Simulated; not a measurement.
```xyz
7

C    -0.8377    1.0757   -2.8184
F    -1.4232    1.7925   -3.8142
F     0.3430    0.6213   -3.2692
O    -0.5409    1.9015   -1.7441
S    -1.9033    2.3975   -0.8543
H    -1.4967    0.2433   -2.5530
H    -2.3033    3.4003   -1.6741
```

Geometry: B3LYP/6-31G*.

Method: isolated molecule in a Gaussian basis; Kohn-Sham density functional theory, functional PBE0.

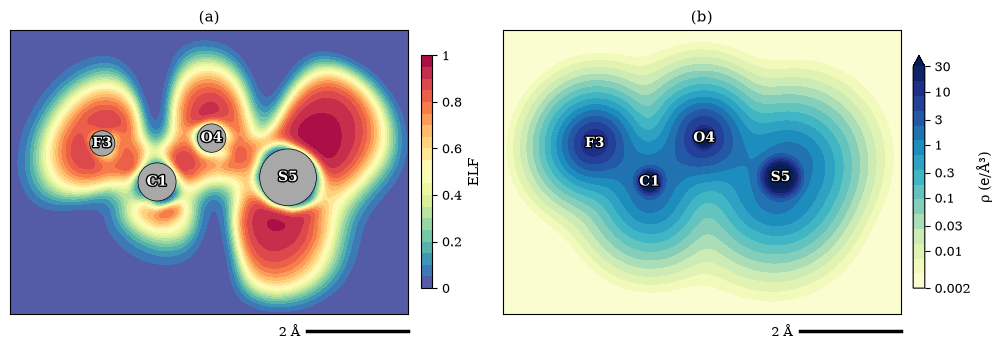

CH$_{2}$F$_{2}$OS (SMILES FC(F)OS). (a) electron localisation function; (b) total electron density on the plane of atoms C1, O4 and S5. Grey discs cover the atomic cores in the ELF map.

Interpret the plot.

Answer. The section cuts through C, F, O and S sites. C–F (1.34 Å): the density is about 2.3 e/Å³ at the midpoint; the ELF peaks at about 0.85 between the atoms, as expected for a polar covalent bond. C–O (1.39 Å): ρ is about 2.3 e/Å³ halfway, with its minimum of 2 e/Å³ about 0.5 Å from C; the ELF peaks at about 0.90 between the atoms, as expected for a shared but strongly polarised pair. S–O (1.70 Å): ρ is about 1.3 e/Å³ halfway; the ELF peaks at about 0.80 between the atoms: a shared but strongly polarised pair. The ELF also peaks beside S5, F3 and O4, away from the bonds: lone-pair regions.

The run behind this (7 atoms in its input) took 12 s (wall time) on one thread of AMD EPYC (Zen 3). Command: `dft run input.yaml --threads 1 --pin off --max-ram 2610MiB --events-out events.jsonl --progress --plain --runs-dir runs`. The host was shared, so the time is rough. The program was a development build.
